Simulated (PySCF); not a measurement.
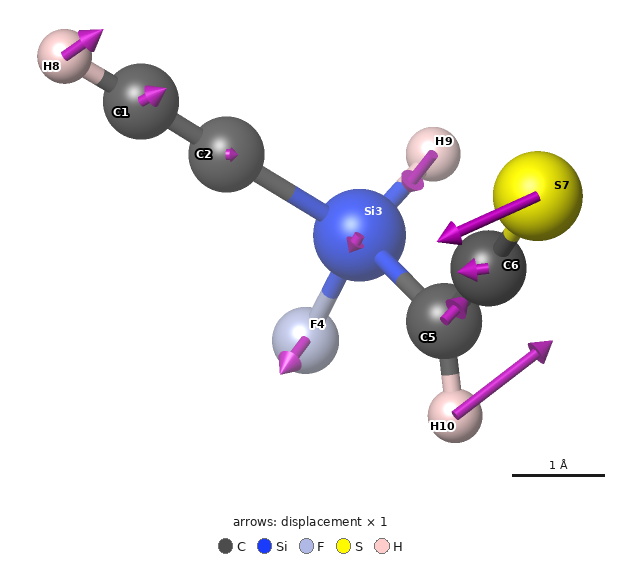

This is a relaxation of C4H3FSSi. The starting structure is drawn; purple arrows show the displacements, at their true length. The two geometries are superimposed by the best rigid fit.

Style: ball-and-stick. Shown from a free direction.

The start comes from GFN2-xTB. Its atoms were then displaced at random by about 0.01 Å.

All numbers below come from PBE0-D3(BJ)/def2-SVP geometry optimisation, gas phase (PySCF). 

Q: What did the optimiser do to the structure, and how much energy did it gain?

A: H10 moves most after the best rigid fit: 1.41 Å. By element the largest moves are H 1.41 Å, S 1.26 Å, F 0.61 Å, C 0.45 Å, Si 0.24 Å. Some distances before and after: C5–H10 1.058 → 1.097 Å, C2–Si3 1.851 → 1.824 Å, Si3–C5 1.869 → 1.848 Å, C1–C2 1.196 → 1.216 Å. Bond angles that change, for instance: F4–Si3–C5 104.8° → 110.0°, C5–Si3–H9 116.1° → 111.1°, Si3–C5–H10 116.0° → 120.1°. Among other motions, groups turn about Si3–C5 by about 65°. Over 13 geometry steps the energy falls by 3.95 kcal/mol. The run took 92 s on 1 thread of Arm Neoverse V1, on a shared host.
